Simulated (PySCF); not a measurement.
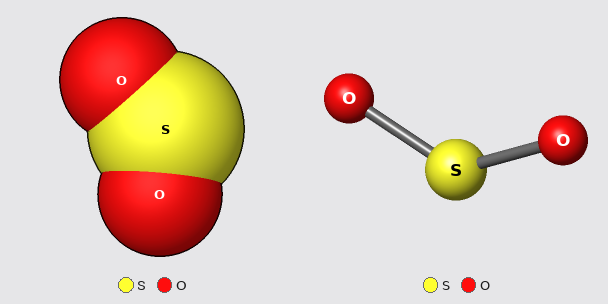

Two views of one molecule.

The species has charge +1 and is a spin doublet. The geometry was computed by an optimisation with PBE0/def2-TZVP.

Describe the molecule.

It has 3 atoms: 1 sulfur and 2 oxygen (SO2(+)). This geometry has C2v symmetry. It is an open-shell species. Coordination: 1 S bent.

More results for the same structure follow; atom numbers are the same in all pictures, views and colours differ.

## Shape

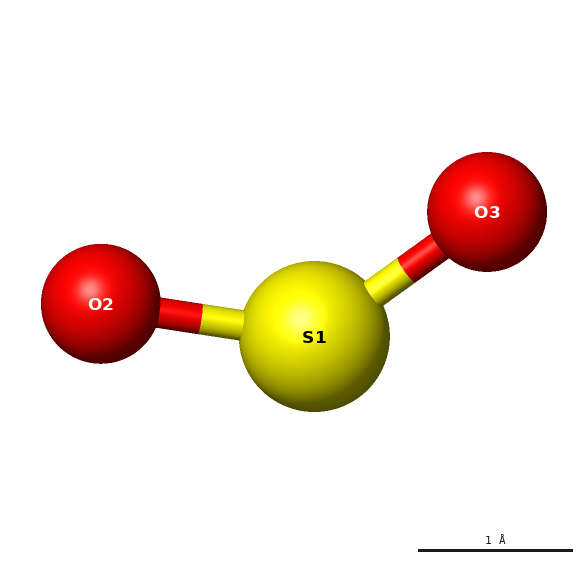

The atoms are numbered.

Give the bond lengths.

```
 bond  length (Å)
S1–O2       1.418
S1–O3       1.418
```

## Vibrations

Harmonic vibrations computed with UKS-based PBE0, S def2-TZVP, O def2-TZVP; non-relativistic; density fitting (PySCF 2.14.0) at a stationary point of the same level.

List the wavenumbers.

Answer. 3 modes: 425, 1154, 1346 cm⁻¹.

## Spin distribution

The questions are on Mulliken spin populations. Properties computed with UKS-based PBE0, S def2-TZVP, O def2-TZVP; non-relativistic; density fitting (PySCF 2.14.0).

Give the Mulliken spin populations atom by atom.

```
atom  value (e)
  S1       0.35
  O2       0.32
  O3       0.32
```

## Charges

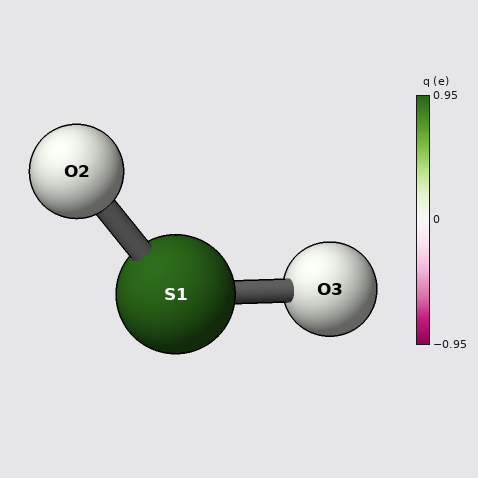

Atoms are coloured by their atomic polar tensor charges. Properties computed with UKS-based PBE0, S def2-TZVP, O def2-TZVP; non-relativistic; density fitting (PySCF 2.14.0).

Give the atomic polar tensor charges atom by atom.

```tsv
atom	value (e)
S1	0.92
O2	0.04
O3	0.04
```

Mulliken values depend strongly on the basis set.

Timing: the PySCF run behind this (3 atoms in its input) took 14 s of wall time on 4 threads of Arm Neoverse V1. The host was shared, so the time is rough.
